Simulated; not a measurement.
## BaO (model cell, started as zinc blende): phonons and vibrational spectra

Wanted: phonon frequencies of BaO (model cell, started as zinc blende) and what follows from them.

Program: an electronic-structure code. Level of theory: DFT PBEsol, scalar-relativistic, plane waves, PAW. Results are calculated unless marked as measured.

The structure was built from a prototype and need not be the compound's stable phase.

## (1) Starting point

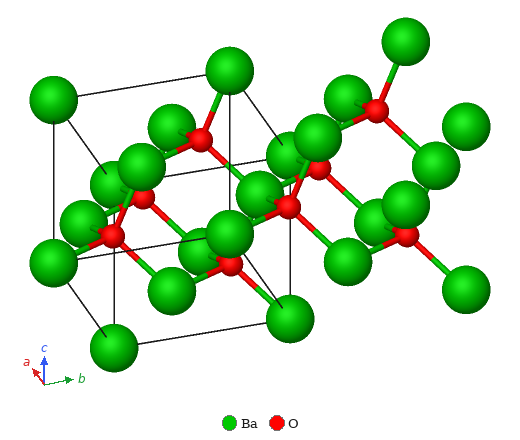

The starting structure, seen from a free direction (barium green, oxygen red). 1×2×1 cells are drawn. This picture shows the conventional cell, with its axes. Bonds to atoms that aren't drawn are left out. Some periodic images of atoms are drawn too.

## (2) Bringing the structure to rest

The cell and atoms are relaxed, since residual forces and stress would shift the frequencies.

input.yaml reads:

```yaml
crystal:
  lattice:
    - [0.0, 2.9849, 2.9849]
    - [2.9849, 0.0, 2.9849]
    - [2.9849, 2.9849, 0.0]
  atoms:
    - { symbol: Ba, position: [0.0, 0.0, 0.0] }
    - { symbol: O, position: [0.25, 0.25, 0.25] }
kpoints:
  mp_grid: { grid: [8, 8, 8] }
hamiltonian:
  xc: pbesol
scf:
  occupations: { method: gaussian, width: 0.02 }
output:
  forces: true
  stress: true
  eigenvalues: true
relax:
  adjacent_minimum: "off"
  f_tol: 0.005
  max_steps: 80
  cell: { stress_tol: 0.05 }
```

On the command line:

```bash
dft run input.yaml --threads 4 --pin off --max-ram 7168MiB --backend cpu --events-out ev --progress --plain --runs-dir out
```

Numbers of over 12 decimals in the logs are rounded to 6 here.

The program printed:

```text
Engine: dft, x86_64-unknown-linux-gnu
Pseudopotentials: kind: paw
Pseudopotential: Ba, paw, valence charge 10, recommended cutoff 420 eV (normal), Ba.paw
Pseudopotential: O, paw, valence charge 6, recommended cutoff 420 eV (normal), O.paw
Functional definition: PBEsol
  exchange = pbesol_x
  correlation = pbesol_c
Crystal: 2 atoms, lattice volume = 53.189 Å³
Basis set: ecut = 420 eV, 1037 PW (Γ), exchange–correlation on 60×60×60 points (8 copies of the dense FFT grid, shifted against one another)
Bands: 12, of which v1, the nominal top of the filled ones, is band 8 counted from 1 (7 counted from 0)
Symmetry: 24 space group operations
Space group: F-43m (ITA 216), of the structure as read, at distance tolerance 3.8e-5 Å
k-points: 29 of 512 (time reversal used)
Non-local potential: Ba, projectors of the file, l = 0: 3, l = 1: 2, l = 2: 2, l = 3: 2
Non-local potential: O, projectors of the file, l = 0: 2, l = 1: 2, l = 2: 1
PAW form: soft (Blöchl's): semilocal exchange-correlation on the pseudo side does not see the compensation charge
PAW frozen core: Ba, regenerated for the run's functional, and the local potential with it (the file was generated under x = pbe(κ = 0.804, μ = 0.219515), c = pbe(β = 0.066725))
PAW frozen core: O, regenerated for the run's functional, and the local potential with it (the file was generated under x = pbe(κ = 0.804, μ = 0.219515), c = pbe(β = 0.066725))
PAW one-centre angular grid: Ba, 194 points (default); XC on 64 Gauss nodes
PAW one-centre angular grid: O, 110 points (default); XC on 64 Gauss nodes
Initial density: superposition of atomic densities (neutral atoms: chi_scale 0, normalization atom), corrected by the library's trained network
Initial wavefunctions: pseudopotential atomic-orbital guess
Functional: x = pbesol(κ = 0.804, μ = 0.123457), c = pbesol(β = 0.046)
SCF iter   1: F=—  HF=-6425.934457 eV  |F-HF|=—  |Δ(HF+E_count)|=         —  Δρ=7.62e-3  dr2=2.49e-2  ethr=1.77e-3  ⟨swp⟩=8.7  Hψ=3042  notcnv=0
preconditioner: auto → none  [insulator: Δε(μ)=2.054 eV  Ē_g=12.667 eV  σ=0.020 eV  W_gap=1.00  n_scr=14 (ndim 8)  ℏωp=19.1 eV  f_vac=0.086  D(μ)=0.00/eV (n_scr^D=0)  ε∞_Penn≈3.3]
SCF iter   2: F=—  HF=-6425.937283 eV  |F-HF|=—  |Δ(HF+E_count)|=   2.83e-3  Δρ=7.31e-3  dr2=3.01e-2  ethr=1.55e-4  ⟨swp⟩=2.8  Hψ=944  notcnv=0
SCF iter   3: F=—  HF=-6425.931529 eV  |F-HF|=—  |Δ(HF+E_count)|=   5.75e-3  Δρ=1.09e-3  dr2=4.84e-4  ethr=1.55e-4  ⟨swp⟩=2.0  Hψ=552  notcnv=0
SCF iter   4: F=—  HF=-6425.932020 eV  |F-HF|=—  |Δ(HF+E_count)|=   4.91e-4  Δρ=2.38e-4  dr2=3.24e-5  ethr=3.03e-6  ⟨swp⟩=2.3  Hψ=657  notcnv=0
SCF iter   5: F=—  HF=-6425.932032 eV  |F-HF|=—  |Δ(HF+E_count)|=   1.19e-5  Δρ=2.32e-5  dr2=3.83e-7  ethr=2.02e-7  ⟨swp⟩=2.0  Hψ=450  notcnv=0
SCF iter   6: F=-6425.932032 eV  HF=-6425.932033 eV  |F-HF|=4.98e-8  |Δ(HF+E_count)|=   6.59e-7  Δρ=1.23e-5  dr2=8.73e-8  ethr=6.25e-10  ⟨swp⟩=7.1  Hψ=2138  notcnv=0
SCF 1 converged in 6 iterations: F = -6425.932032 eV  dr2 = 8.73e-8
  greatest PAW one-centre occupation: 0.955 electrons in one spin orbital (limit 2), on the Ba atom at site 0 (counted from 0), in its partial waves of l = 0
relax step   1: F+E_penalty+E_count = -6425.93203249 eV  Δ(F+E_penalty+E_count) = +0.000e0 eV  max|allowed force component| = 1.943e-16 eV/Å  Δτ_max = 0.0000 Å  P = -2.669 GPa  Ω = 53.189 Å³  (6 SCF iters, dr2 threshold 1.00e-7 eV, accepted)
Crystal: 2 atoms, lattice volume = 48.029 Å³
Basis set: ecut = 420 eV, 941 PW (Γ), exchange–correlation on 60×60×60 points (8 copies of the dense FFT grid, shifted against one another)
Initial density: handed on by an earlier stage of this run
Initial wavefunctions: those handed on with the density
iter 1 solved again at ethr=3.46e-5 eV; its pass at ethr=3.10e-3 eV (dr2=5.53e-3 eV) is discarded
SCF iter   1: F=—  HF=-6425.938758 eV  |F-HF|=—  |Δ(HF+E_count)|=         —  Δρ=4.22e-3  dr2=5.57e-3  ethr=3.46e-5  ⟨swp⟩=2.0  Hψ=3516  notcnv=0
preconditioner: auto → none  [insulator: Δε(μ)=2.268 eV  Ē_g=12.990 eV  σ=0.020 eV  W_gap=1.00  n_scr=14 (ndim 8)  ℏωp=20.0 eV  f_vac=0.008  D(μ)=0.00/eV (n_scr^D=0)  ε∞_Penn≈3.4]
SCF iter   2: F=—  HF=-6425.940819 eV  |F-HF|=—  |Δ(HF+E_count)|=   2.06e-3  Δρ=1.95e-3  dr2=1.38e-3  ethr=3.46e-5  ⟨swp⟩=3.2  Hψ=547  notcnv=0
SCF iter   3: F=—  HF=-6425.942194 eV  |F-HF|=—  |Δ(HF+E_count)|=   1.38e-3  Δρ=2.00e-4  dr2=3.48e-5  ethr=8.60e-6  ⟨swp⟩=3.3  Hψ=697  notcnv=0
SCF iter   4: F=—  HF=-6425.942217 eV  |F-HF|=—  |Δ(HF+E_count)|=   2.32e-5  Δρ=1.27e-4  dr2=6.27e-6  ethr=2.17e-7  ⟨swp⟩=2.2  Hψ=549  notcnv=0
iter 5 did not close the SCF: its close was put off for the readings that it lacked (scf_convergence_deferred on its scf_iter line)
SCF iter   5: F=-6425.942216 eV  HF=-6425.942216 eV  |F-HF|=8.15e-9  |Δ(HF+E_count)|=   1.21e-6  Δρ=4.98e-6  dr2=6.29e-9  ethr=3.92e-8  ⟨swp⟩=2.0  Hψ=435  notcnv=0
SCF iter   6: F=-6425.942216 eV  HF=-6425.942216 eV  |F-HF|=1.18e-9  |Δ(HF+E_count)|=   9.55e-9  Δρ=1.28e-6  dr2=4.78e-10  ethr=3.93e-11  ⟨swp⟩=2.9  Hψ=1516  notcnv=0
SCF 2 converged in 6 iterations: F = -6425.942216 eV  dr2 = 4.78e-10
  greatest PAW one-centre occupation: 0.956 electrons in one spin orbital (limit 2), on the Ba atom at site 0 (counted from 0), in its partial waves of l = 0
relax step   2: F+E_penalty+E_count = -6425.94221617 eV  Δ(F+E_penalty+E_count) = -1.018e-2 eV  max|allowed force component| = 1.422e-16 eV/Å  Δτ_max = 0.0000 Å  P = +2.992 GPa  Ω = 48.029 Å³  energy of the carried Pulay correction = +8.134e-3 eV  (6 SCF iters, dr2 threshold 2.00e-7 eV, accepted)
Crystal: 2 atoms, lattice volume = 50.624 Å³
Basis set: ecut = 420 eV, 965 PW (Γ), exchange–correlation on 60×60×60 points (8 copies of the dense FFT grid, shifted against one another)
iter 1 solved again at ethr=1.06e-5 eV; its pass at ethr=3.10e-3 eV (dr2=1.70e-3 eV) is discarded
SCF iter   1: F=—  HF=-6425.958088 eV  |F-HF|=—  |Δ(HF+E_count)|=         —  Δρ=2.28e-3  dr2=1.70e-3  ethr=1.06e-5  ⟨swp⟩=1.9  Hψ=3537  notcnv=0
preconditioner: auto → none  [insulator: Δε(μ)=2.313 eV  Ē_g=12.884 eV  σ=0.020 eV  W_gap=1.00  n_scr=14 (ndim 8)  ℏωp=19.5 eV  f_vac=0.095  D(μ)=0.00/eV (n_scr^D=0)  ε∞_Penn≈3.3]
SCF iter   2: F=—  HF=-6425.959137 eV  |F-HF|=—  |Δ(HF+E_count)|=   1.05e-3  Δρ=1.08e-3  dr2=5.29e-4  ethr=1.06e-5  ⟨swp⟩=2.2  Hψ=559  notcnv=0
SCF iter   3: F=—  HF=-6425.959622 eV  |F-HF|=—  |Δ(HF+E_count)|=   4.84e-4  Δρ=1.18e-3  dr2=7.06e-4  ethr=3.30e-6  ⟨swp⟩=2.8  Hψ=646  notcnv=0
SCF iter   4: F=—  HF=-6425.959637 eV  |F-HF|=—  |Δ(HF+E_count)|=   1.58e-5  Δρ=1.37e-4  dr2=6.94e-6  ethr=3.30e-6  ⟨swp⟩=2.0  Hψ=563  notcnv=0
SCF iter   5: F=—  HF=-6425.959647 eV  |F-HF|=—  |Δ(HF+E_count)|=   9.57e-6  Δρ=1.45e-5  dr2=1.07e-7  ethr=1.25e-9  ⟨swp⟩=6.1  Hψ=2401  notcnv=0
SCF iter   6: F=-6425.959647 eV  HF=-6425.959647 eV  |F-HF|=7.59e-10  |Δ(HF+E_count)|=   6.88e-8  Δρ=1.24e-6  dr2=5.90e-10  ethr=6.68e-10  ⟨swp⟩=3.0  Hψ=1292  notcnv=0
SCF 3 converged in 6 iterations: F = -6425.959647 eV  dr2 = 5.90e-10
relax step   3: F+E_penalty+E_count = -6425.95964706 eV  Δ(F+E_penalty+E_count) = -1.743e-2 eV  max|allowed force component| = 1.272e-16 eV/Å  Δτ_max = 0.0000 Å  P = -0.192 GPa  Ω = 50.624 Å³  energy of the carried Pulay correction = +3.941e-3 eV  (6 SCF iters, dr2 threshold 2.00e-7 eV, accepted)
[...]
relax step   4: F+E_penalty+E_count = -6425.96001225 eV  Δ(F+E_penalty+E_count) = -3.652e-4 eV  max|allowed force component| = 1.515e-16 eV/Å  Δτ_max = 0.0000 Å  P = -0.012 GPa  Ω = 50.460 Å³  energy of the carried Pulay correction = +4.201e-3 eV  (4 SCF iters, dr2 threshold 9.25e-8 eV, accepted)
[...]
relax step   5: F+E_penalty+E_count = -6425.95682086 eV  Δ(F+E_penalty+E_count) = +3.191e-3 eV  max|allowed force component| = 1.249e-16 eV/Å  Δτ_max = 0.0000 Å  P = -0.130 GPa  Ω = 50.460 Å³  stress off target by 1.30e-1 GPa  SCF on the basis re-selected at this cell (its energy is not comparable with the rows above)  (6 SCF iters)
[...]
relax step   6: F+E_penalty+E_count = -6425.95704820 eV  Δ(F+E_penalty+E_count) = -2.273e-4 eV  max|allowed force component| = 1.076e-16 eV/Å  Δτ_max = 0.0000 Å  P = -0.004 GPa  Ω = 50.346 Å³  energy of the carried Pulay correction = +1.796e-4 eV  (4 SCF iters, dr2 threshold 4.21e-8 eV, accepted)
iter 1 solved again at ethr=2.36e-6 eV; its pass at ethr=3.10e-3 eV (dr2=3.78e-4 eV) is discarded
SCF iter   1: F=—  HF=-6425.956957 eV  |F-HF|=—  |Δ(HF+E_count)|=         —  Δρ=9.34e-6  dr2=1.67e-8  ethr=2.36e-6  ⟨swp⟩=2.1  Hψ=3836  notcnv=0
eigensolver tolerance schedule: the retry pair's looser diagonalisation over-reported the residual by 22665.50 of it (diagonalisation noise at an unbounded share of the residual, at the tolerance the schedule requests for it); recorded, not acted on — ethr = c·dr2/N_el stays at c = 1.0e-1
preconditioner: auto → none  [insulator: Δε(μ)=2.267 eV  Ē_g=12.878 eV  σ=0.020 eV  W_gap=1.00  n_scr=14 (ndim 8)  ℏωp=19.6 eV  f_vac=0.064  D(μ)=0.00/eV (n_scr^D=0)  ε∞_Penn≈3.3]
SCF iter   2: F=—  HF=-6425.956957 eV  |F-HF|=—  |Δ(HF+E_count)|=   4.53e-7  Δρ=3.71e-6  dr2=5.34e-9  ethr=1.04e-10  ⟨swp⟩=3.1  Hψ=761  notcnv=0
SCF iter   3: F=—  HF=-6425.956957 eV  |F-HF|=—  |Δ(HF+E_count)|=   6.91e-9  Δρ=4.50e-6  dr2=9.16e-9  ethr=3.34e-11  ⟨swp⟩=2.0  Hψ=548  notcnv=0
SCF iter   4: F=—  HF=-6425.956957 eV  |F-HF|=—  |Δ(HF+E_count)|=   1.33e-9  Δρ=9.40e-7  dr2=3.18e-10  ethr=3.34e-11  ⟨swp⟩=2.0  Hψ=547  notcnv=0
SCF iter   5: F=—  HF=-6425.956957 eV  |F-HF|=—  |Δ(HF+E_count)|=  9.09e-13  Δρ=2.52e-7  dr2=2.36e-11  ethr=1.99e-12  ⟨swp⟩=2.0  Hψ=435  notcnv=0
SCF iter   6: F=-6425.956957 eV  HF=-6425.956957 eV  |F-HF|=9.09e-13  |Δ(HF+E_count)|=  3.46e-11  Δρ=7.40e-8  dr2=2.36e-12  ethr=1.00e-12  ⟨swp⟩=6.0  Hψ=1524  notcnv=0
SCF 7 converged in 6 iterations: F = -6425.956957 eV  dr2 = 2.36e-12
relax step   7: F+E_penalty+E_count = -6425.95695741 eV  Δ(F+E_penalty+E_count) = +9.079e-5 eV  max|allowed force component| = 1.180e-16 eV/Å  Δτ_max = 0.0000 Å  P = -0.008 GPa  Ω = 50.346 Å³  stress off target by 7.83e-3 GPa  SCF on the basis re-selected at this cell (its energy is not comparable with the rows above)  (6 SCF iters)
basis re-selected at this cell: Δ(F+E_penalty+E_count) = +9.079e-5 eV, ΔP = -0.004 GPa vs the last step (what re-selecting the basis moved, of the pressure what is left beyond the Pulay correction that the steps carried, after the strain that the cell walked since its last selection, with what the two solves' SCF thresholds leave and, on support functions, any second-order correction that the steps lacked; it is no m [...]
SCF converged after 6 iterations
Free energy (F): -6425.956957 eV
Harris-Foulkes:  -6425.956957 eV  (|F-HF|=9.09e-13)
Internal energy: -6425.956957 eV  (E = F + TS)
E sigma→0 (E₀):  -6425.956957 eV
Fermi energy:    7.371099 eV
--- Per-component energies (eV) ---
  E_band       = -46.538378
  E_kinetic    = 345.093062
  E_local      = -725.362620  (includes V_loc(G=0)·N_el)
  E_nonlocal   = 107.056053
  E_hartree    = 265.085065
  E_xc         = -241.369551
  E_vxc        = -231.269496  (∫ρ·V_xc dr)
  E_paw        = -5292.530614  (= ΣΔE_a)
  E_vpaw       = -72.227962  (= ΣTr[D̂ρ^β])
  E_aug_tail   = 0.002411  (compensation charges beyond the density's cutoff)
  E_ewald      = -884.117485
  E_core_change = 0.186721  (= ΣΔE_core)
  E_smearing   = -0.000000  (= −TS)
  E_closure    = -0.000000  (closes the sum)
  Σ components = -6425.956957   (vs F -6425.956957, Δ=0.00e0)
--- Forces (eV/Å), atoms counted from 1 ---
  atom   1  Ba     0.00000000    -0.00000000    -0.00000000
  atom   2  O     -0.00000000     0.00000000     0.00000000
  max |Σ_I F_I| component: 1.34e-16 eV/Å
--- Stress (GPa, compression-positive) ---
       -0.007827      -0.000000       0.000000
        0.000000      -0.007827       0.000000
        0.000000       0.000000      -0.007827
  P = ⅓ Tr σ = -0.0078 GPa (-0.078 kbar)
--- Band table (eV; the first three rows and the last of 29) ---
  k-point 0: bands = [... 4 lower, -3.7736, 4.9423, 4.9423, 4.9423, 8.5046, 13.2391, 13.2391, 13.8564]
  k-point 1: bands = [... 4 lower, -3.7805, 4.9681, 5.0172, 5.0172, 8.9721, 12.7732, 12.7732, 13.5412]
  k-point 2: bands = [... 4 lower, -3.8149, 5.1858, 5.1858, 5.1979, 9.8967, 12.4569, 12.4569, 13.0876]
  k-point 28: bands = [... 4 lower, -3.1441, 5.3740, 5.6626, 6.1217, 10.4464, 10.7034, 13.4949, 14.4424]
--- Relaxed structure (5 steps of the walk, 5 accepted, 2 SCFs on fresh bases) ---
  F+E_penalty+E_count = -6425.95695741 eV   max|allowed force component| = 1.180e-16 eV/Å   (the final SCF, on the basis selected at the relaxed cell)
  cell:  # Å, volume = 50.3458 Å³
    - [0, 2.930743, 2.930743]
    - [2.930743, 0, 2.930743]
    - [2.930743, 2.930743, 0]
  atoms:
    - { symbol: Ba, position: [0, 0, 0] }
    - { symbol: O, position: [0.25, 0.25, 0.25] }
```

Elapsed: 3.3 s, on 4 threads of AMD EPYC 9R14 (Zen 4), shared host; peak memory 0.42 GiB; 11 s of CPU time.

Relaxation path:

```
step  energy less that of the first step (eV)  largest force component (eV/Å)  pressure (GPa)  volume (Å³)
   1                                   0.0000                          0.0000           -2.67        53.19
   2                                  -0.0102                          0.0000            2.99        48.03
   3                                  -0.0276                          0.0000           -0.19        50.62
   4                                  -0.0280                          0.0000           -0.01        50.46
  5*                                  -0.0248                          0.0000           -0.13        50.46
   6                                  -0.0250                          0.0000            0.00        50.35
  7*                                  -0.0249                          0.0000           -0.01        50.35
```

Relaxation steps marked * repeat the geometry before them on a plane-wave basis chosen anew for their cell, so energy and pressure can jump there.

Forces are held to the 24 operations that the run works with; a distortion that breaks them can't arise in this run.

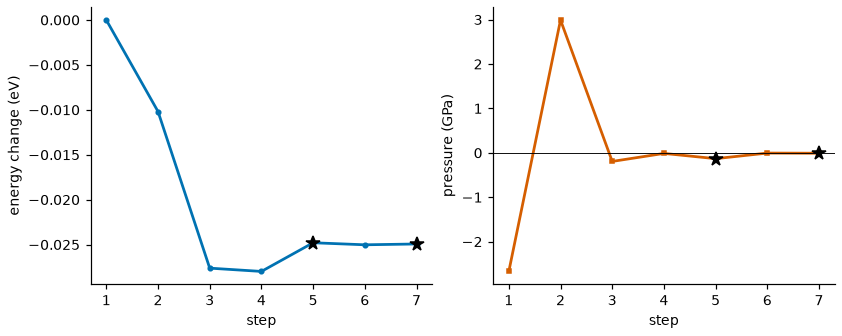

Energy and pressure along the relaxation. Stars mark steps on a basis chosen anew.

```
conventional cell, symmetrised  before  after  change
                         a (Å)   5.970  5.861  -1.8 %
                         b (Å)   5.970  5.861  -1.8 %
                         c (Å)   5.970  5.861  -1.8 %
              volume (Å³/atom)   26.59  25.17  -5.3 %
```

The relaxed structure:

```xyz
2
Lattice="0.0000 2.9307 2.9307 2.9307 0.0000 2.9307 2.9307 2.9307 0.0000" Properties=species:S:1:pos:R:3 pbc="T T T"
Ba    0.0000    0.0000    0.0000
O     1.4654    1.4654    1.4654
```

This step gave:

* pressure: -0.007827 GPa
* gap on the k-mesh: 2.267 eV
* volume per atom: 25.17 Å³
* direct gap on mesh: 3.562 eV

In this step the volume went from 26.59 to 25.17 Å³/atom.

## (3) Tight relaxation

Phonons need a cell at rest on their own settings, so the relaxation is repeated with tight tolerances on forces and stress, using the mesh and the filling of the phonon run that follows.

input.yaml, the sections that differ from step 2:

```yaml
crystal:
  lattice:
    - [0.0, 2.9307428702, 2.9307428702]
    - [2.9307428702, 0.0, 2.9307428702]
    - [2.9307428702, 2.9307428702, 0.0]
  atoms:
    - { symbol: Ba, position: [0.0, 0.0, 0.0] }
    - { symbol: O, position: [0.25, 0.25, 0.25] }
scf:
  occupations: { method: fixed }
relax:
  adjacent_minimum: "off"
  f_tol: 0.001
  max_steps: 60
  cell: { stress_tol: 0.01 }
# kpoints, hamiltonian, output: as in step 2
```

The program printed:

```text
[...]
Crystal: 2 atoms, lattice volume = 50.346 Å³
Basis set: ecut = 420 eV, 941 PW (Γ), exchange–correlation on 60×60×60 points (8 copies of the dense FFT grid, shifted against one another)
Bands: 12, of which v1, the nominal top of the filled ones, is band 8 counted from 1 (7 counted from 0)
Symmetry: 24 space group operations
[...]
k-points: 29 of 512 (time reversal used)
[...]
k-point 28: bands = [... 4 lower, -3.1441, 5.3740, 5.6626, 6.1217, 10.4464, 10.7034, 13.4949, 14.4424]
--- Relaxed structure (1 steps of the walk, 1 accepted, 1 SCFs on fresh bases) ---
[...]
cell:  # Å, volume = 50.3458 Å³
    - [0.0, 2.9307428702, 2.9307428702]
    - [2.9307428702, 0.0, 2.9307428702]
    - [2.9307428702, 2.9307428702, 0.0]
  atoms:
    - { symbol: Ba, position: [0.0, 0.0, 0.0] }
    - { symbol: O, position: [0.25, 0.25, 0.25] }
[key lines of the parts left out:]
SCF converged after 6 iterations
Free energy (F): -6425.956957 eV
Fermi energy:    6.237320 eV
P = ⅓ Tr σ = -0.0078 GPa (-0.078 kbar)
```

Wall time 1.2 s (4 threads); peak memory 0.41 GiB; 3.5 s of CPU time.

Little changed from the start: no atom moved by 0.005 Å and no cell edge by 0.1 %.

This step gave:

- pressure: -0.007828 GPa

The forces vanish by symmetry and the pressure is -0.008 GPa, within the tolerances set. The cell now holds 25.17 Å³/atom.

(Continued in part 2 of 3.)

[Logs are printed without paths, hosts, clocks, repeated set-up lines and the standing remarks that a program may print on its own settings, such as how far it seeks lower states.]

[Hosts, paths, dates, database ids (printed as entryN), source tags and the programs' standing remarks are cut or masked in the printed files.]
